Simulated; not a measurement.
# Cr6O: from a guess to a relaxed structure

The task: take a trial cell of Cr6O to zero force and stress.

Computed with an electronic-structure code (DFT PBE, scalar-relativistic, plane waves, PAW, unless a step's input says otherwise).

## Step 1: The structure to begin with

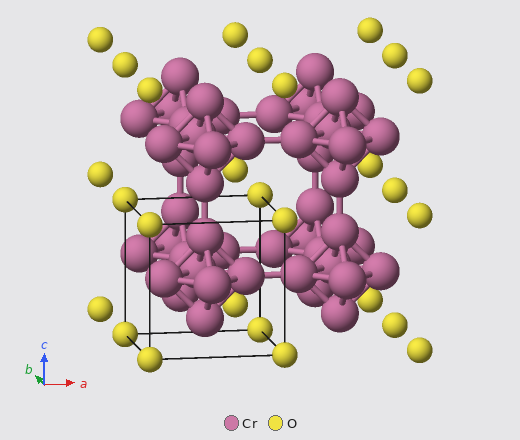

Start, viewed slightly off an axis; chromium pink, oxygen yellow. 2×2×2 cells are drawn. Atoms on the faces are drawn again on the opposite ones.

Coordinates:

```
Cr O
1.0
     4.18899    0.00000    0.00000
     0.00000    4.18899    0.00000
     0.00000    0.00000    4.18899
Cr O
6 1
Cartesian
  0.8273 2.0945 2.0945
  2.0945 0.8273 2.0945
  3.3617 2.0945 2.0945
  2.0945 3.3617 2.0945
  2.0945 2.0945 0.8273
  2.0945 2.0945 3.3617
  0.0000 0.0000 0.0000
```

The cell is invented: species swapped into a database cell of LaB6 (Pm-3m, No. 221), with O on the La sites and Cr on the B sites. Its size is a rough estimate.

## Step 2: A first look at the guess

The input, input.yaml:

```yaml
crystal:
  lattice:
    - [4.18899223, 0.0, 0.0]
    - [0.0, 4.18899223, 0.0]
    - [0.0, 0.0, 4.18899223]
  atoms:
    - { symbol: Cr, position: [0.19750001, 0.5, 0.5], spin: 3.0 }
    - { symbol: Cr, position: [0.5, 0.19750001, 0.5], spin: 3.0 }
    - { symbol: Cr, position: [0.80249999, 0.5, 0.5], spin: 3.0 }
    - { symbol: Cr, position: [0.5, 0.80249999, 0.5], spin: 3.0 }
    - { symbol: Cr, position: [0.5, 0.5, 0.19750001], spin: 3.0 }
    - { symbol: Cr, position: [0.5, 0.5, 0.80249999], spin: 3.0 }
    - { symbol: O, position: [0.0, 0.0, 0.0] }
basis:
  ecutwfc: 420
kpoints:
  mp_grid: { grid: [4, 4, 4] }
hamiltonian:
  xc: pbe
scf:
  occupations: { method: gaussian, width: 0.1 }
  lower_state_search: "off"
output:
  forces: true
  stress: true
  eigenvalues: true
  populations: true
magnetization:
  spin_polarized: true
```

On the command line:

```
> dft run input.yaml --threads 1 --pin off --max-ram 2048MiB --backend cpu --events-out ev --progress --plain --runs-dir out
```

Output (excerpt; [...] marks lines left out):

```text
[...]
SCF converged after 18 iterations
Magnetization: -0.0000 μB (45.0000 up, 45.0000 down)
Absolute magnetization: 0.0000 μB (∫|ρ↑−ρ↓|, with the PAW one-centre terms)
Spin contamination: 0.0000 ħ² per cell (⟨S²⟩ above its minimum at these occupations)
[...]
Free energy (F): -20784.007243 eV
[...]
E sigma→0 (E₀):  -20783.977889 eV
Entropy (-TS):   -0.058708 eV (-8.387 meV/atom)
Fermi energy:    18.497774 eV
[...]
--- Forces (eV/Å), atoms counted from 1 ---
  atom   1  Cr   -18.34327626    -0.00000000     0.00000000
  atom   2  Cr     0.00000000   -18.34327626     0.00000000
  atom   3  Cr    18.34327626     0.00000000     0.00000000
  atom   4  Cr    -0.00000000    18.34327626     0.00000000
  atom   5  Cr    -0.00000000     0.00000000   -18.34327626
  atom   6  Cr    -0.00000000     0.00000000    18.34327626
  atom   7  O     -0.00000000     0.00000000     0.00000000
[...]
--- Stress (GPa, compression-positive) ---
      210.391933       0.000000       0.000000
        0.000000     210.391933       0.000000
        0.000000       0.000000     210.391933
  P = ⅓ Tr σ = 210.3919 GPa (2103.919 kbar)
--- Band table (eV; the first three rows and the last of 20) ---
[...]
--- Löwdin populations: 7 sites ---
  site symbol       q [e]    m [muB]
     0     Cr     13.8139    -0.0000
     1     Cr     13.8139    -0.0000
     2     Cr     13.8139    -0.0000
     3     Cr     13.8139    -0.0000
     4     Cr     13.8139    -0.0000
     5     Cr     13.8139    -0.0000
     6      O      6.6880     0.0000
  spilling = 0.004760 (of n_electrons = 90.000000)
```

Run time: 6.2 s. Hardware: 1 thread of Intel Xeon 6975P-C (Granite Rapids), shared host; peak memory 0.46 GiB.

Site by site:

| atom | Löwdin electrons |
| --- | --- |
| Cr1 | 13.81 |
| Cr2 | 13.81 |
| Cr3 | 13.81 |
| Cr4 | 13.81 |
| Cr5 | 13.81 |
| Cr6 | 13.81 |
| O7 | 6.69 |

The Löwdin counts miss 0.43 of the 90 electrons, which the atomic orbitals do not span, so they are no charges.

Read-out: pressure 210.4 GPa, largest force 18.34 eV/Å, gap on this mesh none (metal). A guess like this is first relaxed loosely on the coarse mesh.

[end of part 1 of 4]
